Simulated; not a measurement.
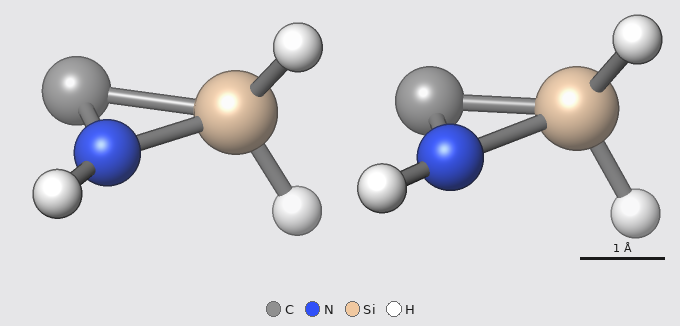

Two geometries of CH3NSi, drawn at one scale. One is the start of a relaxation, the other its converged end. A ball-and-stick model, seen from a free direction.

The calculation used RKS PBE0-D4/STO-3G. Set-up: no spin polarisation; force threshold 0.02 eV/Å; at most 50 steps.

> Which one is relaxed?

The left one is the relaxed one. The run was meant to prepare an end point of a later path (hydrogen shift) calculation, from a guessed geometry; whether the relaxed structure still is that end point isn't judged here. The atom that moves furthest after the best rigid fit is the C atom (0.26 Å). Largest moves by element: C 0.26 Å, H 0.22 Å, N 0.10 Å, Si 0.08 Å. Near-neighbour distances that change, for instance: C–Si 1.768 → 1.957 Å, C–N 1.212 → 1.345 Å, N–Si 1.829 → 1.757 Å, H–Si 1.503 → 1.446 Å. Bond angles that change, for instance: Si–N–H 175.9° → 153.7°, C–N–H 116.4° → 129.3°, N–C–Si 73.0° → 61.0°. The energy falls by 1.505 eV in 8 geometry steps. The largest force component goes from 12 to 0.0026 eV/Å.

Limits of the set-up: STO-3G is a minimal basis, so the numbers are rough.

Time and hardware: the PBE0-D4/STO-3G relaxation behind this (6 atoms in its input) took 9.1 s on one thread of Arm Neoverse V2, with a peak memory of 0.11 GiB. Launch command: `dft run input.yaml --threads 1 --pin off --max-ram 2048MiB --backend cpu --events-out ev --progress --plain --runs-dir out`. The host was shared with other jobs. The program was a development build.
